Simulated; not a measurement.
## Surface bands of Au(111), 11 layers

Which states of Au(111), 11 layers live at the surface?

Main program and level: unnamed code; plane-wave DFT, PBE, built-in PAW, in the first sound run; inputs show where later runs differ.

### 1. The starting structure

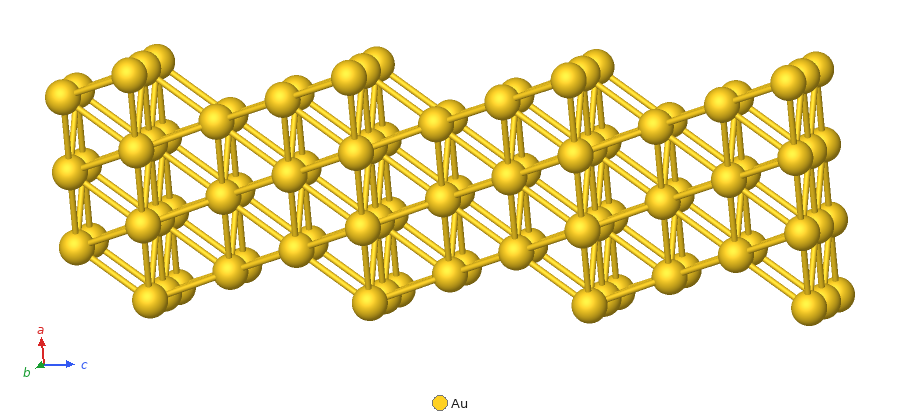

The starting structure, seen from the side, with the c axis across the page (gold yellow). 3×2×1 cells are drawn. Some periodic images of atoms are drawn too.

The cell holds 11 atoms: 11 Au. Cell: a = 2.885 Å, b = 2.885 Å, c = 41.556 Å, α = 90.0°, β = 90.0°, γ = 60.0°. Vacuum lies along c.

### 2. Relaxing the slab

The structure is relaxed first, because levels and dipoles at a surface follow the positions of the outer atoms.

input.yaml

```yaml
crystal:
  lattice:
    - [2.8849956672, 0.0, 0.0]
    - [1.4424978336, 2.4984795376, 0.0]
    - [0.0, 0.0, 41.5558909829]
  atoms:
    - { symbol: Au, position: [0.6666666667, 0.6666666667, 0.216575792] }
    - { symbol: Au, position: [0.0, 0.0, 0.2732606336] }
    - { symbol: Au, position: [0.3333333333, 0.3333333333, 0.3299454752] }
    - { symbol: Au, position: [0.6666666667, 0.6666666667, 0.3866303168] }
    - { symbol: Au, position: [0.0, 0.0, 0.4433151584] }
    - { symbol: Au, position: [0.3333333333, 0.3333333333, 0.5] }
    - { symbol: Au, position: [0.6666666667, 0.6666666667, 0.5566848416] }
    - { symbol: Au, position: [0.0, 0.0, 0.6133696832] }
    - { symbol: Au, position: [0.3333333333, 0.3333333333, 0.6700545248] }
    - { symbol: Au, position: [0.6666666667, 0.6666666667, 0.7267393664] }
    - { symbol: Au, position: [0.0, 0.0, 0.783424208] }
kpoints:
  mp_grid: { grid: [18, 18, 1] }
hamiltonian:
  xc: pbe
scf:
  occupations: { method: fermi_dirac, width: 0.1 }
  convergence: { dr2_threshold: 1.0e-08 }
efield:
  axis: 3
  dipole_correction: true
  ramp_position: 0.97
  ramp_width: 0.06
relax:
  f_tol: 0.01
  max_steps: 60
  constraints: [{ sites: [3, 4, 5, 6, 7] }]
output:
  write_potential: true
  write_density: true
  volumetric_format: npy
```

Command:

```console
dft run input.yaml --threads 4 --pin off --max-ram 12288MiB --backend cpu --events-out ev --progress --plain --runs-dir out
```

Numbers of over 12 decimals in the logs are rounded to 6 here.

Output:

```text
Engine: dft, aarch64-unknown-linux-gnu
Pseudopotentials: kind: paw
Pseudopotential: Au, paw, valence charge 19, recommended cutoff 420 eV (normal), Au.paw
Functional definition: PBE
  parameter kappa = 0.804
  parameter beta = 0.066725
  exchange = pbe_x(kappa = kappa, mu = beta*pi^2/3)
  correlation = pbe_c(beta = beta)
Crystal: 11 atoms, lattice volume = 299.539 Å³
Basis set: ecut = 420 eV, 5851 PW (Γ), exchange–correlation on 40×40×576 points (8 copies of the dense FFT grid, shifted against one another)
Bands: 126, of which v1, the nominal top of the filled ones, is band 105 counted from 1 (104 counted from 0)
Symmetry: 6 space group operations
k-points: 37 of 324 (time reversal used)
Non-local potential: Au, projectors of the file, l = 0: 3, l = 1: 2, l = 2: 2, l = 3: 1
PAW form: soft (Blöchl's): semilocal exchange-correlation on the pseudo side does not see the compensation charge
PAW one-centre angular grid: Au, 590 points (default); XC on 64 Gauss nodes
Initial density: superposition of atomic densities (neutral atoms: chi_scale 0, normalization atom), corrected by the library's trained network
Initial wavefunctions: pseudopotential atomic-orbital guess
Functional: x = pbe(κ = 0.804, μ = 0.219515), c = pbe(β = 0.066725)
SCF iter   1: F=—  HF=-144641.840532 eV  |F-HF|=—  |Δ(HF+E_count)|=         —  Δρ=3.77e-3  dr2=3.25e0  ethr=1.77e-3  p=-0.000 e·Å  D=-2.82e-14 V/Å  ΔV_dip=0.00 eV  dr2_dipole=1.34e-7  V_vac-E_F(+/−)=4.55/4.55 eV  ⟨swp⟩=6.3  Hψ=17838  notcnv=0  defer=228
efield: sawtooth ramp at fractional position 0.9700 (set: `efield.ramp_position`, or a place that a band, a saddle search or an elastic batch's reference lends), width 0.0600; the density the first Hamiltonian is built on has a dipole p = -0.000 e·Å; the dipole correction subtracts the counter field D = -2.82e-14 V/Å, which shifts the + side's vacuum level by +0.00 eV against the − side's; the planar-averaged density in the ramp window peaks in size at 6.1e-6 e/Å³
preconditioner: auto → LDOS  [metal: Δε(μ)=0.060 eV  Ē_g=9.984 eV  σ=0.100 eV  W_gap=0.15  n_scr=74 (ndim 8)  ℏωp=23.6 eV  f_vac=0.359  D(μ)=3.57/eV (n_scr^D=18)  β→1.0]
SCF iter   2: F=—  HF=-144641.792316 eV  |F-HF|=—  |Δ(HF+E_count)|=   4.82e-2  Δρ=1.71e-3  dr2=2.20e-2  ethr=1.56e-3  p=-0.000 e·Å  D=-1.74e-5 V/Å  ΔV_dip=0.00 eV  dr2_dipole=5.06e-6  V_vac-E_F(+/−)=5.19/5.19 eV  ⟨swp⟩=1.7  Hψ=5480  notcnv=0  defer=257
SCF iter   3: F=—  HF=-144641.792049 eV  |F-HF|=—  |Δ(HF+E_count)|=   2.68e-4  Δρ=9.46e-4  dr2=7.87e-3  ethr=1.05e-5  p=0.000 e·Å  D=1.55e-5 V/Å  ΔV_dip=-0.00 eV  dr2_dipole=7.27e-7  V_vac-E_F(+/−)=5.11/5.11 eV  ⟨swp⟩=2.9  Hψ=8433  notcnv=0  defer=267
SCF iter   4: F=—  HF=-144641.790711 eV  |F-HF|=—  |Δ(HF+E_count)|=   1.34e-3  Δρ=1.88e-4  dr2=4.59e-4  ethr=3.77e-6  p=0.000 e·Å  D=8.76e-7 V/Å  ΔV_dip=-0.00 eV  dr2_dipole=3.72e-8  V_vac-E_F(+/−)=5.15/5.15 eV  ⟨swp⟩=2.0  Hψ=6434  notcnv=0  defer=267
SCF iter   5: F=—  HF=-144641.790660 eV  |F-HF|=—  |Δ(HF+E_count)|=   5.13e-5  Δρ=5.17e-5  dr2=2.90e-5  ethr=2.20e-7  p=0.000 e·Å  D=4.13e-6 V/Å  ΔV_dip=-0.00 eV  dr2_dipole=1.09e-8  V_vac-E_F(+/−)=5.16/5.16 eV  ⟨swp⟩=2.2  Hψ=6593  notcnv=0  defer=267
SCF iter   6: F=—  HF=-144641.790663 eV  |F-HF|=—  |Δ(HF+E_count)|=   3.42e-6  Δρ=1.68e-5  dr2=2.07e-6  ethr=1.39e-8  p=0.000 e·Å  D=1.65e-7 V/Å  ΔV_dip=-0.00 eV  dr2_dipole=4.22e-10  V_vac-E_F(+/−)=5.16/5.16 eV  ⟨swp⟩=2.2  Hψ=6628  notcnv=0  defer=267
SCF iter   7: F=—  HF=-144641.791132 eV  |F-HF|=—  |Δ(HF+E_count)|=   4.69e-4  Δρ=8.28e-6  dr2=7.08e-7  ethr=9.90e-10  p=0.000 e·Å  D=6.02e-7 V/Å  ΔV_dip=-0.00 eV  dr2_dipole=1.40e-10  V_vac-E_F(+/−)=5.16/5.16 eV  ⟨swp⟩=2.8  Hψ=7758  notcnv=0  defer=267
SCF iter   8: F=—  HF=-144641.791132 eV  |F-HF|=—  |Δ(HF+E_count)|=   1.19e-8  Δρ=2.21e-6  dr2=2.35e-8  ethr=3.39e-10  p=-0.000 e·Å  D=-5.37e-8 V/Å  ΔV_dip=0.00 eV  dr2_dipole=7.72e-12  V_vac-E_F(+/−)=5.17/5.17 eV  ⟨swp⟩=2.0  Hψ=6412  notcnv=0  defer=267
SCF iter   9: F=-144641.791132 eV  HF=-144641.791132 eV  |F-HF|=2.44e-9  |Δ(HF+E_count)|=   7.02e-8  Δρ=1.04e-6  dr2=6.88e-9  ethr=4.78e-12  p=0.000 e·Å  D=9.66e-8 V/Å  ΔV_dip=-0.00 eV  dr2_dipole=4.04e-12  V_vac-E_F(+/−)=5.17/5.17 eV  ⟨swp⟩=10.4  Hψ=32292  notcnv=0
SCF 1 converged in 9 iterations: F = -144641.791132 eV  dr2 = 6.88e-9
  greatest PAW one-centre occupation: 1.000 electrons in one spin orbital (limit 2), on the Au atom at site 2 (counted from 0), in its partial waves of l = 0
relax step   1: F+E_penalty+E_count = -144641.79113243 eV  Δ(F+E_penalty+E_count) = +0.000e0 eV  max|allowed force component| = 4.894e-1 eV/Å  Δτ_max = 0.0000 Å  (9 SCF iters, accepted)
Initial density: handed on by an earlier stage of this run
Initial wavefunctions: those handed on with the density
iter 1 solved again at ethr=5.54e-5 eV; its pass at ethr=3.10e-3 eV (dr2=1.16e-1 eV) is discarded
SCF iter   1: F=—  HF=-144641.921081 eV  |F-HF|=—  |Δ(HF+E_count)|=         —  Δρ=5.91e-3  dr2=1.35e-1  ethr=5.54e-5  p=0.000 e·Å  D=9.66e-8 V/Å  ΔV_dip=-0.00 eV  dr2_dipole=6.21e-12  V_vac-E_F(+/−)=5.20/5.20 eV  ⟨swp⟩=2.1  Hψ=18721  notcnv=0  defer=317
efield: sawtooth ramp at fractional position 0.9700 (set: `efield.ramp_position`, or a place that a band, a saddle search or an elastic batch's reference lends), width 0.0600; the density the first Hamiltonian is built on has a dipole p = 0.000 e·Å; the dipole correction subtracts the counter field D = 9.66e-8 V/Å, which shifts the + side's vacuum level by -0.00 eV against the − side's; the planar-averaged density in the ramp window peaks in size at 3.6e-6 e/Å³
preconditioner: auto → LDOS  [metal: Δε(μ)=0.033 eV  Ē_g=9.966 eV  σ=0.100 eV  W_gap=0.08  n_scr=74 (ndim 8)  ℏωp=23.6 eV  f_vac=0.350  D(μ)=3.41/eV (n_scr^D=18)  β→1.0]
SCF iter   2: F=—  HF=-144641.931242 eV  |F-HF|=—  |Δ(HF+E_count)|=   1.02e-2  Δρ=4.45e-3  dr2=2.17e-1  ethr=5.54e-5  p=-0.000 e·Å  D=-3.53e-5 V/Å  ΔV_dip=0.00 eV  dr2_dipole=4.83e-7  V_vac-E_F(+/−)=5.07/5.07 eV  ⟨swp⟩=2.8  Hψ=7490  notcnv=0  defer=317
SCF iter   3: F=—  HF=-144641.892730 eV  |F-HF|=—  |Δ(HF+E_count)|=   3.85e-2  Δρ=8.17e-4  dr2=6.09e-3  ethr=5.54e-5  p=0.000 e·Å  D=2.00e-5 V/Å  ΔV_dip=-0.00 eV  dr2_dipole=5.36e-8  V_vac-E_F(+/−)=5.23/5.23 eV  ⟨swp⟩=2.1  Hψ=7207  notcnv=0  defer=317
SCF iter   4: F=—  HF=-144641.892495 eV  |F-HF|=—  |Δ(HF+E_count)|=   2.35e-4  Δρ=4.09e-4  dr2=1.41e-3  ethr=2.91e-6  p=-0.000 e·Å  D=-1.33e-5 V/Å  ΔV_dip=0.00 eV  dr2_dipole=4.54e-11  V_vac-E_F(+/−)=5.24/5.24 eV  ⟨swp⟩=2.8  Hψ=7386  notcnv=0  defer=317
[...]
SCF iter   7: F=—  HF=-144641.930557 eV  |F-HF|=—  |Δ(HF+E_count)|=   4.87e-4  Δρ=8.29e-6  dr2=2.97e-7  ethr=8.52e-9  p=-0.000 e·Å  D=-1.82e-7 V/Å  ΔV_dip=0.00 eV  dr2_dipole=1.28e-12  V_vac-E_F(+/−)=5.26/5.26 eV  ⟨swp⟩=2.0  Hψ=6624  notcnv=0  defer=348
SCF iter   8: F=—  HF=-144641.930558 eV  |F-HF|=—  |Δ(HF+E_count)|=   1.45e-7  Δρ=2.53e-6  dr2=2.50e-8  ethr=1.42e-10  p=0.000 e·Å  D=2.33e-7 V/Å  ΔV_dip=-0.00 eV  dr2_dipole=3.17e-11  V_vac-E_F(+/−)=5.26/5.26 eV  ⟨swp⟩=2.7  Hψ=8234  notcnv=0  defer=348
SCF iter   9: F=-144641.930558 eV  HF=-144641.930558 eV  |F-HF|=3.64e-9  |Δ(HF+E_count)|=   2.52e-8  Δρ=6.44e-7  dr2=1.34e-9  ethr=4.78e-12  p=-0.000 e·Å  D=-4.37e-8 V/Å  ΔV_dip=0.00 eV  dr2_dipole=4.03e-13  V_vac-E_F(+/−)=5.26/5.26 eV  ⟨swp⟩=10.1  Hψ=31150  notcnv=0
SCF 3 converged in 9 iterations: F = -144641.930558 eV  dr2 = 1.34e-9
relax step   3: F+E_penalty+E_count = -144641.93055763 eV  Δ(F+E_penalty+E_count) = -3.791e-2 eV  max|allowed force component| = 1.923e-2 eV/Å  Δτ_max = 0.1500 Å  (9 SCF iters, accepted)
SCF iter   1: F=—  HF=-144641.930391 eV  |F-HF|=—  |Δ(HF+E_count)|=         —  Δρ=3.76e-4  dr2=4.91e-4  ethr=3.03e-6  p=-0.000 e·Å  D=-4.37e-8 V/Å  ΔV_dip=0.00 eV  dr2_dipole=9.95e-12  V_vac-E_F(+/−)=5.26/5.26 eV  ⟨swp⟩=4.0  Hψ=9521  notcnv=0  defer=348
efield: sawtooth ramp at fractional position 0.9700 (set: `efield.ramp_position`, or a place that a band, a saddle search or an elastic batch's reference lends), width 0.0600; the density the first Hamiltonian is built on has a dipole p = -0.000 e·Å; the dipole correction subtracts the counter field D = -4.37e-8 V/Å, which shifts the + side's vacuum level by +0.00 eV against the − side's; the planar-averaged density in the ramp window peaks in size at 7.2e-6 e/Å³
preconditioner: auto → LDOS  [metal: Δε(μ)=0.026 eV  Ē_g=9.901 eV  σ=0.100 eV  W_gap=0.07  n_scr=74 (ndim 8)  ℏωp=23.6 eV  f_vac=0.341  D(μ)=3.43/eV (n_scr^D=18)  β→1.0]
SCF iter   2: F=—  HF=-144641.930439 eV  |F-HF|=—  |Δ(HF+E_count)|=   4.84e-5  Δρ=3.05e-4  dr2=9.75e-4  ethr=2.35e-7  p=0.000 e·Å  D=5.31e-6 V/Å  ΔV_dip=-0.00 eV  dr2_dipole=5.49e-9  V_vac-E_F(+/−)=5.25/5.25 eV  ⟨swp⟩=3.0  Hψ=8990  notcnv=0  defer=348
SCF iter   3: F=—  HF=-144641.930292 eV  |F-HF|=—  |Δ(HF+E_count)|=   1.47e-4  Δρ=5.39e-5  dr2=2.86e-5  ethr=2.35e-7  p=-0.000 e·Å  D=-4.27e-6 V/Å  ΔV_dip=0.00 eV  dr2_dipole=3.11e-9  V_vac-E_F(+/−)=5.27/5.27 eV  ⟨swp⟩=2.1  Hψ=6856  notcnv=0  defer=348
SCF iter   4: F=—  HF=-144641.930277 eV  |F-HF|=—  |Δ(HF+E_count)|=   1.52e-5  Δρ=4.06e-5  dr2=1.34e-5  ethr=1.37e-8  p=0.000 e·Å  D=4.02e-6 V/Å  ΔV_dip=-0.00 eV  dr2_dipole=3.14e-9  V_vac-E_F(+/−)=5.26/5.26 eV  ⟨swp⟩=2.9  Hψ=8310  notcnv=0  defer=348
SCF iter   5: F=—  HF=-144641.930759 eV  |F-HF|=—  |Δ(HF+E_count)|=   4.82e-4  Δρ=1.32e-5  dr2=9.50e-7  ethr=6.42e-9  p=0.000 e·Å  D=3.80e-7 V/Å  ΔV_dip=-0.00 eV  dr2_dipole=5.20e-11  V_vac-E_F(+/−)=5.27/5.27 eV  ⟨swp⟩=2.0  Hψ=6403  notcnv=0  defer=348
SCF iter   6: F=—  HF=-144641.930759 eV  |F-HF|=—  |Δ(HF+E_count)|=   1.72e-7  Δρ=2.56e-6  dr2=4.73e-8  ethr=4.54e-10  p=0.000 e·Å  D=1.58e-7 V/Å  ΔV_dip=-0.00 eV  dr2_dipole=3.54e-11  V_vac-E_F(+/−)=5.27/5.27 eV  ⟨swp⟩=2.1  Hψ=6651  notcnv=0  defer=348
SCF iter   7: F=-144641.930759 eV  HF=-144641.930759 eV  |F-HF|=3.93e-9  |Δ(HF+E_count)|=   2.15e-9  Δρ=5.37e-7  dr2=9.58e-10  ethr=4.78e-12  p=-0.000 e·Å  D=-3.95e-8 V/Å  ΔV_dip=0.00 eV  dr2_dipole=3.92e-15  V_vac-E_F(+/−)=5.27/5.27 eV  ⟨swp⟩=10.7  Hψ=32395  notcnv=0
SCF 4 converged in 7 iterations: F = -144641.930759 eV  dr2 = 9.58e-10
relax step   4: F+E_penalty+E_count = -144641.93075855 eV  Δ(F+E_penalty+E_count) = -2.009e-4 eV  max|allowed force component| = 2.144e-3 eV/Å  Δτ_max = 0.0113 Å  (7 SCF iters, accepted)
NSCF: frozen V_eff on 37 k-points
the band table was solved once a step of the walk had ended and its energy, with any forces and stress, was formed, with the checks that follow a solve (23742 applications of the Hamiltonian). They found nothing against the state; the energy, forces and stress were not computed again (output.eigenvalues in the input reference)
WARN: The output density's exchange-correlation potential varies sharply where the density is thin. Do not read a vacuum level from v_tot or v_xc, or from such a field of the output density. On a cell that repeats whose density bears no net charge and no dipole along the vacuum's axis use v_es (v_loc + v_h of the components); under efield.dipole_correction with no amplitude use v_es + v_field, which holds any externa [...]
SCF converged after 7 iterations
Free energy (F): -144641.930759 eV
Harris-Foulkes:  -144641.930759 eV  (|F-HF|=3.93e-9)
Internal energy: -144641.819784 eV  (E = F + TS)
E sigma→0 (E₀):  -144641.875271 eV
Entropy (-TS):   -0.110974 eV (-10.089 meV/atom)
Fermi energy:    10.896854 eV
Dipole field:    D = 0.000000 V/Å  (p = 0.000000 e·Å, saw-weighted, corrected)
Work function:   Φ+ = 5.2654 eV   Φ− = 5.2654 eV
Levels:          The Fermi level and band energies are counted from a zero that moves with the ramp; work functions are not
--- Per-component energies (eV) ---
  E_band       = -4270.615975
  E_kinetic    = 6650.157355
  E_local      = -523333.591255  (includes V_loc(G=0)·N_el)
  E_nonlocal   = 817.436566
  E_hartree    = 259298.903173
  E_xc         = -2505.877869
  E_vxc        = -3024.436983  (∫ρ·V_xc dr)
  E_paw        = -106774.421147  (= ΣΔE_a)
  E_vpaw       = -3978.011061  (= ΣTr[D̂ρ^β])
  E_aug_tail   = 0.015937  (compensation charges beyond the density's cutoff)
  E_efield     = 0.000000  (sawtooth field / dipole correction)
  E_vefield    = 0.000000  (∫n·V_field dr)
  E_ewald      = 221205.557455
  E_smearing   = -0.110974  (= −TS)
  E_closure    = 0.000000  (closes the sum)
  Σ components = -144641.930759   (vs F -144641.930759, Δ=0.00e0)
--- Forces (eV/Å), atoms counted from 1 ---
  atom   1  Au     0.00000000     0.00000000    -0.00214378
  atom   2  Au     0.00000000     0.00000000     0.00032108
  atom   3  Au    -0.00000000    -0.00000000     0.00004189
  atom   4  Au    -0.00000000     0.00000000    -0.40594007
  atom   5  Au     0.00000000     0.00000000     0.00106318
  atom   6  Au     0.00000000    -0.00000000     0.00000009
  atom   7  Au     0.00000000    -0.00000000    -0.00106323
  atom   8  Au     0.00000000    -0.00000000     0.40594027
  atom   9  Au    -0.00000000     0.00000000    -0.00004268
  atom  10  Au    -0.00000000    -0.00000000    -0.00031977
  atom  11  Au     0.00000000    -0.00000000     0.00214247
  max |Σ_I F_I| component: 5.53e-7 eV/Å
--- Band table (eV; the first three rows and the last of 37) ---
  k-point 0: bands = [... 101 lower, 8.6005, 8.7873, 8.7873, 8.8806, 8.8806, 8.9174, 8.9174, 9.1032, ... 17 higher]
  k-point 1: bands = [... 101 lower, 8.6019, 8.6752, 8.7555, 8.7890, 8.8812, 8.9210, 9.0623, 9.6896, ... 17 higher]
  k-point 2: bands = [... 101 lower, 8.6045, 8.6745, 8.7921, 8.8829, 8.9317, 9.0632, 9.6104, 10.3438, ... 17 higher]
  k-point 36: bands = [... 101 lower, 13.4978, 13.7910, 13.7910, 13.7916, 14.0769, 14.0769, 14.0833, 14.3883, ... 17 higher]
--- Relaxed structure (4 steps of the walk, 4 accepted, 0 SCFs on fresh bases) ---
  F+E_penalty+E_count = -144641.93075855 eV   max|allowed force component| = 2.144e-3 eV/Å
  atoms:
    - { symbol: Au, position: [0.666667, 0.666667, 0.208008] }
    - { symbol: Au, position: [-1.0597941599040488e-17, 0, 0.268290] }
    - { symbol: Au, position: [0.333333, 0.333333, 0.327441] }
    - { symbol: Au, position: [0.666667, 0.666667, 0.386630] }
    - { symbol: Au, position: [0.0, 0.0, 0.443315] }
    - { symbol: Au, position: [0.333333, 0.333333, 0.5] }
    - { symbol: Au, position: [0.666667, 0.666667, 0.5566848416] }
    - { symbol: Au, position: [0.0, 0.0, 0.613370] }
    - { symbol: Au, position: [0.333333, 0.333333, 0.672559] }
    - { symbol: Au, position: [0.666667, 0.666667, 0.731710] }
    - { symbol: Au, position: [1.8267997059610368e-17, 0, 0.791992] }
```

The job ended after 3.3 min (4 threads of Arm Neoverse V1, shared host; peak memory 1.6 GiB; 13 min of CPU time).

Step by step:

| step | energy less that of the first step (eV) | largest force component (eV/Å) |
| --- | --- | --- |
| 1 | 0.0000 | 0.4894 |
| 2 | -0.1015 | 0.2277 |
| 3 | -0.1394 | 0.0192 |
| 4 | -0.1396 | 0.0021 |

Forces are held to the 6 operations that the run works with; a distortion that breaks them can't arise in this run.

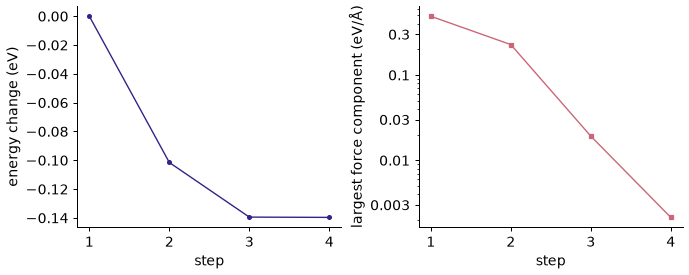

Energy and largest force along the relaxation.

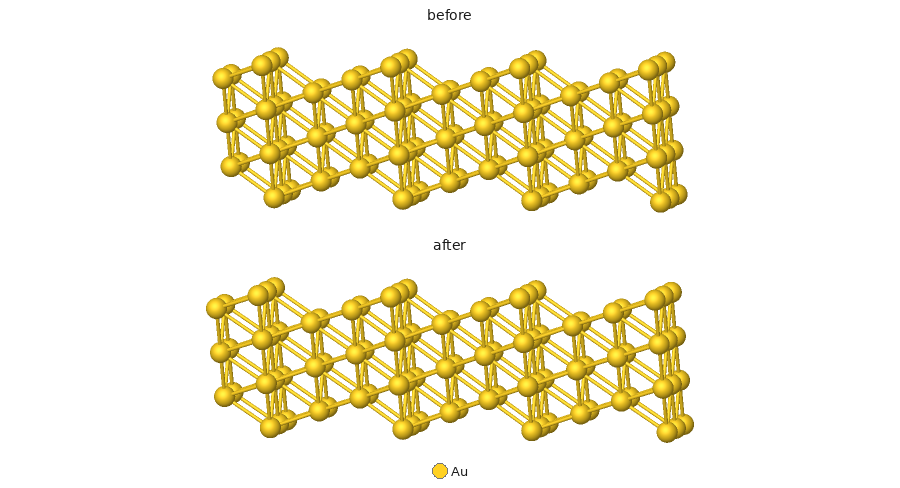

Before and after, at one scale.

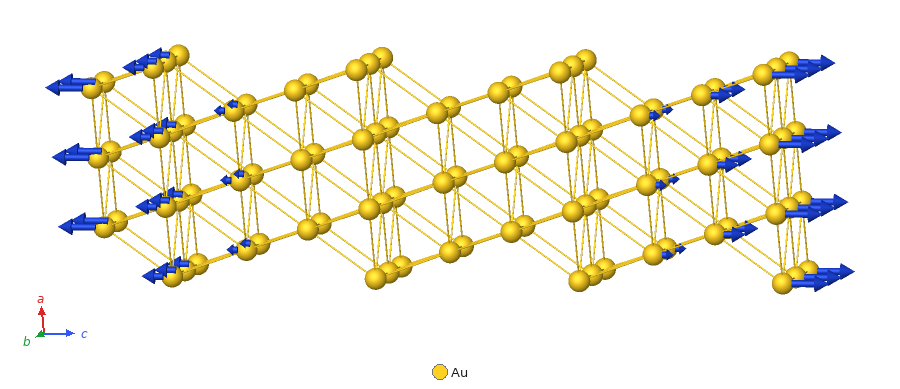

Displacements in the relaxation, exaggerated; the longest in the cell stands for 0.36 Å. 3×2×1 cells are drawn. Some periodic images of atoms are drawn too.

The atoms that moved most (Å):

| atom | dx | dy | dz | length |
| --- | --- | --- | --- | --- |
| Au11 | 0.000 | 0.000 | 0.356 | 0.356 |
| Au1 | 0.000 | 0.000 | -0.356 | 0.356 |
| Au2 | 0.000 | 0.000 | -0.207 | 0.207 |
| Au10 | 0.000 | 0.000 | 0.207 | 0.207 |
| Au9 | 0.000 | 0.000 | 0.104 | 0.104 |
| Au3 | 0.000 | 0.000 | -0.104 | 0.104 |

This step gave:

```yaml
energy_at_zero_smearing: -144641.8753 eV
work_function_upper_face: 5.265 eV
```

The relaxation took 4 steps and lowered the energy by 0.14 eV; the largest force on the free atoms ends at 0.0021 eV/Å.

The work function of the upper face is 5.27 eV.

(Continued in part 2 of 3.)

[Logs are printed without paths, hosts, clocks, repeated set-up lines and the standing remarks that a program may print on its own settings, such as how far it seeks lower states.]

[Hosts, paths, dates, database ids (printed as entryN), source tags and the programs' standing remarks are cut or masked in the printed files.]

[Maps of the electrostatic potential energy from the program leave out the sawtooth potential of an applied field or a dipole correction, so their vacuum need not be flat; planar profiles and work functions include it.]
